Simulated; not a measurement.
# linear C chain: one chain at several levels of theory

Wanted: the relaxed geometry and the open channels of the linear C chain, by several methods.

Method: DFT PBE, plane waves, PAW; relaxation of a chain's period, in the first sound run; inputs show where later runs differ.

### Step 1. Starting point

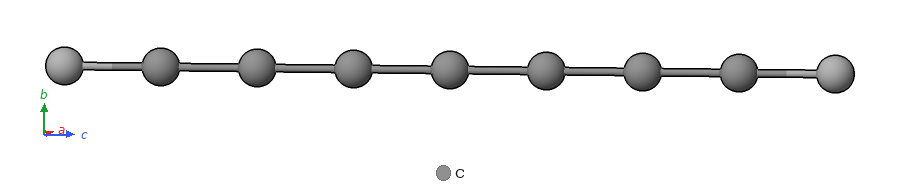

The cell as given, from the side, with the c axis across the page (carbon grey). 1×1×6 cells are drawn. Some periodic images of atoms are drawn too.

The cell holds 1 atom: 1 C. Its edges and angles: a = 7.500 Å, b = 7.500 Å, c = 1.414 Å, α = 90.0°, β = 90.0°, γ = 90.0°. Vacuum lies along a and b. The structure's axis is c.

Structure file:

```cif
data_structure
_symmetry_space_group_name_H-M 'P 1'
_symmetry_Int_Tables_number 1
_cell_length_a 7.5000
_cell_length_b 7.5000
_cell_length_c 1.4136
_cell_angle_alpha 90.000
_cell_angle_beta 90.000
_cell_angle_gamma 90.000
_cell_volume 79.52
loop_
_atom_site_label
_atom_site_type_symbol
_atom_site_fract_x
_atom_site_fract_y
_atom_site_fract_z
_atom_site_occupancy
C1 C 0.50000 0.50000 0.00000 1
```

### Step 2. Relaxation of atoms and period, level PBE, cutoff 420 eV

Band widths follow the bond lengths, so the chain is relaxed first. The atoms and the third cell vector are free; the box across stays fixed as vacuum. Moments are seeded so that a magnetic state can form if it lies lower. A Fermi-Dirac smearing is set since the result may be a metal. The pressure printed is a third of the stress's trace over the whole box, vacuum included; only the stress along the axis is relaxed.

Contents of input.yaml:

```yaml
crystal:
  lattice:
    - [7.5, 0.0, 0.0]
    - [0.0, 7.5, 0.0]
    - [0.0, 0.0, 1.4136]
  atoms:
    - { symbol: C, position: [0.5, 0.5, 0.0], spin: 0.3 }
magnetization:
  spin_polarized: true
kpoints:
  mp_grid: { grid: [1, 1, 57] }
scf:
  occupations: { method: fermi_dirac, width: 0.05 }
hamiltonian:
  xc: pbe
relax:
  cell: { fix: [a, b, alpha, beta, gamma] }
  max_steps: 60
```

The run is started by

```sh
$ dft run input.yaml --threads 4 --pin off --max-ram 8192MiB --backend cpu --events-out ev --progress --plain --runs-dir out
```

Numbers of over 12 decimals in the logs are rounded to 6 here.

The log of the run:

```text
Engine: dft, aarch64-unknown-linux-gnu
Pseudopotentials: kind: paw
Pseudopotential: C, paw, valence charge 4, recommended cutoff 420 eV (normal), C.paw
Functional definition: PBE
  parameter kappa = 0.804
  parameter beta = 0.066725
  exchange = pbe_x(kappa = kappa, mu = beta*pi^2/3)
  correlation = pbe_c(beta = beta)
Crystal: 1 atoms, lattice volume = 79.515 Å³
Basis set: ecut = 420 eV, 1581 PW (Γ), exchange–correlation on 108×108×20 points (8 copies of the dense FFT grid, shifted against one another)
Bands: 7, of which v1, the nominal top of the filled ones, is band 2 counted from 1 (1 counted from 0)
Symmetry: 16 space group operations
Space group: P4/mmm (ITA 123), of the structure as read, at distance tolerance 4.3e-5 Å
Magnetic group: BNS 123.339 (UNI 999), of the structure as read, at distance tolerance 4.3e-5 Å
k-points: 29 of 57
Non-local potential: C, projectors of the file, l = 0: 2, l = 1: 2, l = 2: 1
PAW form: soft (Blöchl's): semilocal exchange-correlation on the pseudo side does not see the compensation charge
PAW one-centre angular grid: C, 110 points (default); XC on 64 Gauss nodes
Initial density: superposition of atomic densities (neutral atoms: chi_scale 0, normalization atom)
Starting moments: Σ|m| = 0.3 μB on 1 of 1 site
Initial wavefunctions: pseudopotential atomic-orbital guess
Functional: x = pbe(κ = 0.804, μ = 0.219515), c = pbe(β = 0.066725)
SCF iter   1: F=—  HF=-249.711465 eV  |F-HF|=—  |Δ(HF+E_count)|=         —  Δρ=2.01e-2 (↑1.34e-2 ↓2.01e-2)  dr2=7.48e-1  dr2_m=2.95e-2  M=0.041 μB ∫|m|=0.043 μB  β_m=0.30  ethr=3.10e-3  ⟨swp⟩=6.2  Hψ=3228  notcnv=0
preconditioner: auto → none  [insulator: Δε(μ)=0.434 eV  Ē_g=16.226 eV  σ=0.050 eV  W_gap=0.55  n_scr=8 (ndim 8)  ℏωp=7.2 eV  f_vac=0.680  D(μ)=0.41/eV (n_scr^D=4)  ε∞_Penn≈1.2]
SCF iter   2: F=—  HF=-249.503551 eV  |F-HF|=—  |Δ(HF+E_count)|=   2.08e-1  Δρ=1.22e-2 (↑8.33e-3 ↓1.22e-2)  dr2=2.18e-1  dr2_m=1.57e-2  M=0.036 μB ∫|m|=0.037 μB  β_m=0.30  ethr=3.10e-3  ⟨swp⟩=2.9  Hψ=1193  notcnv=0  defer=30
SCF iter   3: F=—  HF=-249.434977 eV  |F-HF|=—  |Δ(HF+E_count)|=   6.86e-2  Δρ=4.55e-3 (↑4.55e-3 ↓3.76e-3)  dr2=8.30e-3  dr2_m=7.98e-3  M=0.034 μB ∫|m|=0.035 μB  β_m=0.30  ethr=3.10e-3  ⟨swp⟩=2.1  Hψ=727  notcnv=0  defer=30
SCF iter   4: F=—  HF=-249.438199 eV  |F-HF|=—  |Δ(HF+E_count)|=   3.22e-3  Δρ=2.61e-3 (↑2.15e-3 ↓2.61e-3)  dr2=5.02e-4  dr2_m=4.05e-3  M=0.032 μB ∫|m|=0.033 μB  β_m=0.30  ethr=2.07e-4  ⟨swp⟩=2.7  Hψ=694  notcnv=0  defer=43
SCF iter   5: F=—  HF=-249.439758 eV  |F-HF|=—  |Δ(HF+E_count)|=   1.56e-3  Δρ=1.74e-3 (↑1.74e-3 ↓1.72e-3)  dr2=5.59e-6  dr2_m=2.18e-3  M=0.030 μB ∫|m|=0.030 μB  β_m=0.30  ethr=1.26e-5  ⟨swp⟩=2.6  Hψ=577  notcnv=0  defer=43
SCF iter   6: F=—  HF=-249.440697 eV  |F-HF|=—  |Δ(HF+E_count)|=   9.39e-4  Δρ=1.31e-3 (↑1.29e-3 ↓1.31e-3)  dr2=6.82e-7  dr2_m=1.23e-3  M=0.027 μB ∫|m|=0.027 μB  β_m=0.30  ethr=1.40e-7  ⟨swp⟩=2.2  Hψ=710  notcnv=0  defer=42
SCF iter   7: F=—  HF=-249.441223 eV  |F-HF|=—  |Δ(HF+E_count)|=   5.27e-4  Δρ=9.98e-4 (↑9.98e-4 ↓9.97e-4)  dr2=1.62e-9  dr2_m=7.25e-4  M=0.023 μB ∫|m|=0.023 μB  β_m=0.30  ethr=1.70e-8  ⟨swp⟩=2.2  Hψ=511  notcnv=0  defer=42
Mixer restart at iter 7: flushing history
spin-set hold released at iteration 7 (site moments contracting): the magnetisation degrees of freedom join the quasi-Newton model from the next iteration; the mixer history was flushed
SCF iter   8: F=—  HF=-249.441537 eV  |F-HF|=—  |Δ(HF+E_count)|=   3.14e-4  Δρ=7.80e-4 (↑7.80e-4 ↓7.80e-4)  dr2=9.77e-10  dr2_m=4.44e-4  M=0.020 μB ∫|m|=0.020 μB  β_m=0.60  ethr=4.06e-11  ⟨swp⟩=3.6  Hψ=679  notcnv=0  defer=42
SCF iter   9: F=—  HF=-249.442087 eV  |F-HF|=—  |Δ(HF+E_count)|=   5.49e-4  Δρ=1.73e-4 (↑1.73e-4 ↓1.73e-4)  dr2=1.52e-10  dr2_m=2.18e-5  M=0.006 μB ∫|m|=0.006 μB  β_m=0.82  ethr=2.44e-11  ⟨swp⟩=4.2  Hψ=749  notcnv=0  defer=42
SCF iter  10: F=—  HF=-249.442121 eV  |F-HF|=—  |Δ(HF+E_count)|=   3.42e-5  Δρ=3.46e-5 (↑3.45e-5 ↓3.46e-5)  dr2=1.79e-10  dr2_m=8.69e-7  M=0.001 μB ∫|m|=0.001 μB  β_m=0.91  ethr=3.80e-12  ⟨swp⟩=4.6  Hψ=781  notcnv=0  defer=42
SCF iter  11: F=—  HF=-249.442122 eV  |F-HF|=—  |Δ(HF+E_count)|=   1.49e-6  Δρ=3.13e-6 (↑3.13e-6 ↓2.80e-6)  dr2=1.87e-10  dr2_m=6.39e-9  M=-0.000 μB ∫|m|=0.000 μB  β_m=0.96  ethr=3.80e-12  ⟨swp⟩=4.6  Hψ=972  notcnv=0
SCF iter  12: F=—  HF=-249.442122 eV  |F-HF|=—  |Δ(HF+E_count)|=   8.73e-9  Δρ=4.54e-7 (↑4.54e-7 ↓2.68e-7)  dr2=1.49e-10  dr2_m=7.64e-11  M=0.000 μB ∫|m|=0.000 μB  β_m=0.79  ethr=3.80e-12  ⟨swp⟩=3.0  Hψ=799  notcnv=0
SCF iter  13: F=—  HF=-249.442122 eV  |F-HF|=—  |Δ(HF+E_count)|=  5.48e-11  Δρ=1.67e-7 (↑1.63e-7 ↓1.67e-7)  dr2=2.23e-14  dr2_m=1.99e-11  M=0.000 μB ∫|m|=0.000 μB  β_m=0.82  ethr=3.72e-12  ⟨swp⟩=2.0  Hψ=681  notcnv=0
SCF iter  14: F=-249.442122 eV  HF=-249.442122 eV  |F-HF|=1.14e-13  |Δ(HF+E_count)|=  4.10e-11  Δρ=1.78e-8 (↑1.78e-8 ↓1.70e-8)  dr2=6.87e-15  dr2_m=2.18e-13  M=0.000 μB ∫|m|=0.000 μB  ethr=1.00e-12  ⟨swp⟩=2.0  Hψ=677  notcnv=0
WARN: the starting moments were not kept: the SCF closed with an absolute magnetisation of 7.0e-7 μB, where they sum to 0.3 μB in size (1 site). That is at most 0.1 of that sum. Measured as dr2_m measures the in/out step, that magnetisation stands 2.4e-13 eV from none, at or under the dr2_threshold of 1.0e-7 eV: it is no larger than a step whose dr2_m would equal this threshold. The system may hold no moment; this SC [...]
SCF 1 converged in 14 iterations: F = -249.442122 eV  dr2 = 6.87e-15
  greatest PAW one-centre occupation: 0.628 electrons in one spin orbital (limit 2), on the C atom at site 0 (counted from 0), in its partial waves of l = 0
relax step   1: F+E_penalty+E_count = -249.44212248 eV  Δ(F+E_penalty+E_count) = +0.000e0 eV  max|allowed force component| = 0.000e0 eV/Å  Δτ_max = 0.0000 Å  P = -6.616 GPa  Ω = 79.515 Å³  fix = [a, b, alpha, beta, gamma]  reactions: a +0.018, b +0.018 GPa  (14 SCF iters, dr2 threshold 1.00e-7 eV, accepted)
Crystal: 1 atoms, lattice volume = 75.639 Å³
Basis set: ecut = 420 eV, 1501 PW (Γ), exchange–correlation on 108×108×20 points (8 copies of the dense FFT grid, shifted against one another)
Initial density: handed on by an earlier stage of this run
Starting moments: Σ|m| = 0.3 μB on 1 of 1 site; this step starts from the density that it was given
Initial wavefunctions: those handed on with the density
iter 1 solved again at ethr=1.73e-3 eV; its pass at ethr=3.10e-3 eV (dr2=6.93e-2 eV) is discarded
[...]
SCF iter   6: F=-249.958714 eV  HF=-249.958714 eV  |F-HF|=1.22e-8  |Δ(HF+E_count)|=   4.55e-7  Δρ=4.52e-6 (↑4.50e-6 ↓4.52e-6)  dr2=1.76e-9  dr2_m=1.19e-8  M=0.000 μB ∫|m|=0.000 μB  β_m=0.96  ethr=2.14e-10  ⟨swp⟩=4.3  Hψ=956  notcnv=0
iter 7 did not close the SCF: its close was put off for a magnetic moment that had not settled (scf_convergence_deferred on its scf_iter line)
SCF iter   7: F=-249.958714 eV  HF=-249.958714 eV  |F-HF|=1.73e-11  |Δ(HF+E_count)|=   2.41e-8  Δρ=3.48e-7 (↑3.48e-7 ↓3.05e-7)  dr2=7.00e-11  dr2_m=3.65e-11  M=0.000 μB ∫|m|=0.000 μB  β_m=0.93  ethr=4.40e-11  ⟨swp⟩=1.5  Hψ=1160  notcnv=0
SCF iter   8: F=-249.958714 eV  HF=-249.958714 eV  |F-HF|=5.12e-13  |Δ(HF+E_count)|=  5.72e-11  Δρ=3.46e-8 (↑3.46e-8 ↓2.84e-8)  dr2=3.75e-13  dr2_m=4.71e-13  M=0.000 μB ∫|m|=0.000 μB  ethr=1.75e-12  ⟨swp⟩=1.0  Hψ=1104  notcnv=0
the starting moments were not kept: the SCF closed with an absolute magnetisation of 4.9e-7 μB, where they sum to 0.3 μB in size (1 site). That is at most 0.1 of that sum. Measured as dr2_m measures the in/out step, that magnetisation stands 1.4e-13 eV from none, at or under the dr2_threshold of 1.0e-7 eV: it is no larger than a step whose dr2_m would equal this threshold.
SCF 3 converged in 8 iterations: F = -249.958714 eV  dr2 = 3.75e-13
  greatest PAW one-centre occupation: 0.697 electrons in one spin orbital (limit 2), on the C atom at site 0 (counted from 0), in its partial waves of l = 0
relax step   3: F+E_penalty+E_count = -249.95871386 eV  Δ(F+E_penalty+E_count) = -1.302e-1 eV  max|allowed force component| = 0.000e0 eV/Å  Δτ_max = 0.0000 Å  P = +0.530 GPa  Ω = 71.762 Å³  energy of the carried Pulay correction = +2.330e-3 eV  fix = [a, b, alpha, beta, gamma]  reactions: a +0.033, b +0.033 GPa  (8 SCF iters, dr2 threshold 1.00e-7 eV, accepted)
[...]
relax step   4: F+E_penalty+E_count = -249.96041454 eV  Δ(F+E_penalty+E_count) = -1.701e-3 eV  max|allowed force component| = 0.000e0 eV/Å  Δτ_max = 0.0000 Å  P = +0.009 GPa  Ω = 72.160 Å³  energy of the carried Pulay correction = +2.201e-3 eV  fix = [a, b, alpha, beta, gamma]  reactions: a +0.033, b +0.033 GPa  (7 SCF iters, dr2 threshold 1.00e-7 eV, accepted)
[...]
relax step   5: F+E_penalty+E_count = -249.95914738 eV  Δ(F+E_penalty+E_count) = +1.267e-3 eV  max|allowed force component| = 0.000e0 eV/Å  Δτ_max = 0.0000 Å  P = -0.015 GPa  Ω = 72.160 Å³  fix = [a, b, alpha, beta, gamma]  reactions: a +0.013, b +0.013 GPa  stress off target by 7.21e-2 GPa on what of the cell is left free  SCF on the basis re-selected at this cell (its energy is not comparable with the rows above)  (5 SCF iters)
[...]
relax step   6: F+E_penalty+E_count = -249.95915804 eV  Δ(F+E_penalty+E_count) = -1.065e-5 eV  max|allowed force component| = 0.000e0 eV/Å  Δτ_max = 0.0000 Å  P = +0.008 GPa  Ω = 72.141 Å³  energy of the carried Pulay correction = +6.447e-6 eV  fix = [a, b, alpha, beta, gamma]  reactions: a +0.013, b +0.013 GPa  (6 SCF iters, dr2 threshold 1.30e-8 eV, accepted)
iter 1 solved again at ethr=7.34e-8 eV; its pass at ethr=3.10e-3 eV (dr2=2.94e-6 eV) is discarded
SCF iter   1: F=—  HF=-249.959146 eV  |F-HF|=—  |Δ(HF+E_count)|=         —  Δρ=7.31e-7 (↑7.31e-7 ↓7.31e-7)  dr2=1.34e-10  dr2_m=2.74e-13  M=0.000 μB ∫|m|=0.000 μB  β_m=0.30  ethr=7.34e-8  ⟨swp⟩=3.3  Hψ=4434  notcnv=0
eigensolver tolerance schedule: the retry pair's looser diagonalisation over-reported the residual by 21861.63 of it (diagonalisation noise at 1.07 of the residual, at the tolerance the schedule requests for it); recorded, not acted on — ethr = c·dr2/N_el stays at c = 1.0e-1
preconditioner: auto → none  [insulator: Δε(μ)=0.742 eV  Ē_g=19.161 eV  σ=0.050 eV  W_gap=0.75  n_scr=12 (ndim 8)  ℏωp=8.7 eV  f_vac=0.734  D(μ)=0.53/eV (n_scr^D=4)  ε∞_Penn≈1.2]
SCF iter   2: F=—  HF=-249.959146 eV  |F-HF|=—  |Δ(HF+E_count)|=   2.72e-8  Δρ=4.96e-7 (↑4.95e-7 ↓4.96e-7)  dr2=6.30e-11  dr2_m=9.57e-14  M=0.000 μB ∫|m|=0.000 μB  β_m=0.58  ethr=3.36e-12  ⟨swp⟩=3.1  Hψ=625  notcnv=0
SCF iter   3: F=—  HF=-249.959146 eV  |F-HF|=—  |Δ(HF+E_count)|=  2.38e-10  Δρ=1.14e-7 (↑1.07e-7 ↓1.14e-7)  dr2=1.54e-11  dr2_m=5.39e-14  M=0.000 μB ∫|m|=0.000 μB  β_m=0.49  ethr=1.58e-12  ⟨swp⟩=2.3  Hψ=522  notcnv=0
SCF iter   4: F=-249.959146 eV  HF=-249.959146 eV  |F-HF|=1.82e-12  |Δ(HF+E_count)|=  3.33e-12  Δρ=4.51e-8 (↑3.69e-8 ↓4.51e-8)  dr2=3.86e-12  dr2_m=3.41e-14  M=0.000 μB ∫|m|=0.000 μB  ethr=1.00e-12  ⟨swp⟩=4.8  Hψ=1007  notcnv=0
the starting moments were not kept: the SCF closed with an absolute magnetisation of 1.8e-7 μB, where they sum to 0.3 μB in size (1 site). That is at most 0.1 of that sum. Measured as dr2_m measures the in/out step, that magnetisation stands 2.2e-14 eV from none, at or under the dr2_threshold of 1.0e-11 eV: it is no larger than a step whose dr2_m would equal this threshold.
SCF 7 converged in 4 iterations: F = -249.959146 eV  dr2 = 3.86e-12
relax step   7: F+E_penalty+E_count = -249.95914607 eV  Δ(F+E_penalty+E_count) = +1.196e-5 eV  max|allowed force component| = 0.000e0 eV/Å  Δτ_max = 0.0000 Å  P = +0.008 GPa  Ω = 72.141 Å³  fix = [a, b, alpha, beta, gamma]  reactions: a +0.013, b +0.013 GPa  stress off target by 1.21e-3 GPa on what of the cell is left free  SCF on the basis re-selected at this cell (its energy is not comparable with the rows above)  (4 SCF iters)
basis re-selected at this cell: Δ(F+E_penalty+E_count) = +1.196e-5 eV, ΔP = +0.000 GPa vs the last step (what re-selecting the basis moved, of the pressure what is left beyond the Pulay correction that the steps carried, after the strain that the cell walked since its last selection, with what the two solves' SCF thresholds leave and, on support functions, any second-order correction that the steps lacked; it is no measure of the basis error at this ecutwfc). This SCF's stress stands 1.21e-3 GPa from its target on what of the cell is left free (relax.cell.stress_tol is 5.00e-2 GPa) and its largest allowed force component is 0.00e0 eV/Å (relax.f_tol is 1.00e-2 eV/Å): [rest of the remark cut]
SCF converged after 4 iterations
Magnetization: 0.0000 μB (2.0000 up, 2.0000 down)
Absolute magnetization: 0.0000 μB (∫|ρ↑−ρ↓|, with the PAW one-centre terms)
Spin contamination: 0.0000 ħ² per cell (⟨S²⟩ above its minimum at these occupations)
Per-site moments (μB) at R_I (Å): [(6.321165474888179e-8, 0.529038)]
Free energy (F): -249.959146 eV
Harris-Foulkes:  -249.959146 eV  (|F-HF|=1.82e-12)
Internal energy: -249.955200 eV  (E = F + TS)
E sigma→0 (E₀):  -249.957173 eV
Entropy (-TS):   -0.003946 eV (-3.946 meV/atom)
Fermi energy:    -3.929300 eV
--- Per-component energies (eV) ---
  E_band       = -48.247190
  E_kinetic    = 88.451185
  E_local      = -462.316646  (includes V_loc(G=0)·N_el)
  E_nonlocal   = 27.911891
  E_hartree    = 181.071619
  E_xc         = -46.660843
  E_vxc        = -57.552397  (∫ρ·V_xc dr)
  E_paw        = -99.421736  (= ΣΔE_a)
  E_vpaw       = -6.884434  (= ΣTr[D̂ρ^β])
  E_aug_tail   = 0.000008  (compensation charges beyond the density's cutoff)
  E_ewald      = 61.009323
  E_smearing   = -0.003946  (= −TS)
  E_closure    = 0.000000  (closes the sum)
  Σ components = -249.959146   (vs F -249.959146, Δ=0.00e0)
--- Forces (eV/Å), atoms counted from 1 ---
  atom   1  C      0.00000000    -0.00000000     0.00000000
  max |Σ_I F_I| component: 1.10e-29 eV/Å
--- Stress (GPa, compression-positive) ---
        0.013066       0.000000       0.000000
        0.000000       0.013066       0.000000
        0.000000       0.000000      -0.001206
  P = ⅓ Tr σ = 0.0083 GPa (0.083 kbar)
--- Relaxed structure (5 steps of the walk, 5 accepted, 2 SCFs on fresh bases) ---
  F+E_penalty+E_count = -249.95914607 eV   max|allowed force component| = 0.000e0 eV/Å   (the final SCF, on the basis selected at the relaxed cell)
  cell:  # Å, volume = 72.1415 Å³
    - [7.5, 0.0, 0.0]
    - [0.0, 7.5, 0.0]
    - [0.0, 0.0, 1.282516]
  atoms:
    - { symbol: C, position: [0.5, 0.5, 0.0] }
```

Elapsed: 5.7 s, on 4 threads of Arm Neoverse V1, shared host; peak memory 0.31 GiB.

Step by step:

```tsv
step	energy less that of the first step (eV)	largest force component (eV/Å)	pressure (GPa)	volume (Å³)
1	0.0000	0.0000	-6.62	79.52
2	-0.3864	0.0000	-3.76	75.64
3	-0.5166	0.0000	0.53	71.76
4	-0.5183	0.0000	0.01	72.16
5*	-0.5170	0.0000	-0.02	72.16
6	-0.5170	0.0000	0.01	72.14
7*	-0.5170	0.0000	0.01	72.14
```

Relaxation steps marked * repeat the geometry before them on a plane-wave basis chosen anew for their cell, so energy and pressure can jump there.

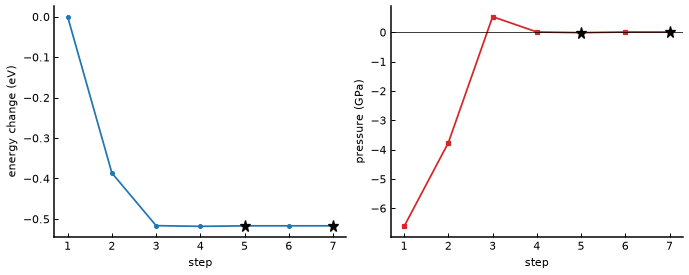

Energy and pressure along the relaxation. Stars mark steps on a basis chosen anew.

```tsv
cell as run	before	after	change
c (Å)	1.414	1.283	-9.3 %
```

Final coordinates:

```xyz
1
Lattice="7.5000 0.0000 0.0000 0.0000 7.5000 0.0000 0.0000 0.0000 1.2825" Properties=species:S:1:pos:R:3
C     3.7500    3.7500    0.0000
```

Numbers from this step:

- energy at zero smearing: -249.9572 eV
- cell length along the wire: 1.283 Å

The cell's length comes to 1.283 Å with no moment.

(Continued in part 2 of 3.)

[Logs are printed without paths, hosts, clocks, repeated set-up lines and the standing remarks that a program may print on its own settings, such as how far it seeks lower states.]

[Hosts, paths, dates, database ids (printed as entryN), source tags and the programs' standing remarks are cut or masked in the printed files.]
